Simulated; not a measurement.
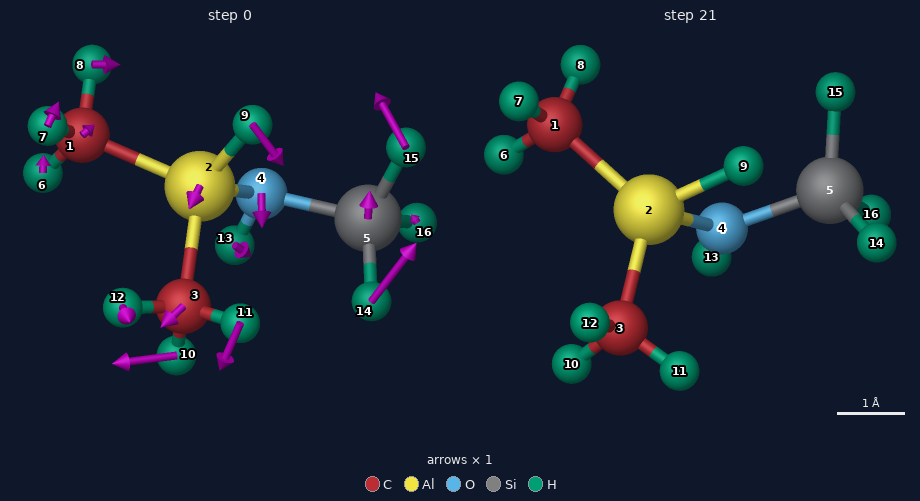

The structure of C₂H₁₁AlOSi (coarse preliminary run) before (left) and after (right) a relaxation, at one scale. The purple arrows give the displacements, at their true length.

Style: ball-and-stick. Shown at a tilt.

The start comes from a force field.

All numbers below come from RKS PBE-D4/def2-SVP. Settings: force threshold 0.03 eV/Å; at most 200 steps.

Q: What changed between the two?

A: The largest move after the best rigid fit is that of H14, 1.22 Å. By element the largest moves are H 1.22 Å, O 0.53 Å, C 0.50 Å, Si 0.44 Å, Al 0.42 Å. Some distances before and after: Al2–O4 1.811 → 1.977 Å, Si5–H16 1.433 → 1.517 Å, O4–Si5 1.676 → 1.759 Å, C1–H8 1.171 → 1.111 Å. Bond angles that change, for instance: O4–Al2–H9 110.1° → 80.4°, Al2–O4–H13 106.7° → 134.0°, C1–Al2–C3 107.2° → 121.2°. After 20 accepted moves (21 points after the start) the energy has fallen by 1.232 eV. Largest force component: 4.2 eV/Å at the start, 0.022 eV/Å at the end. The line search rejected the trial step at point 15 of the run, counted from 0. Cost: 39 s on 4 threads of Arm Neoverse V2, with other jobs on the host.
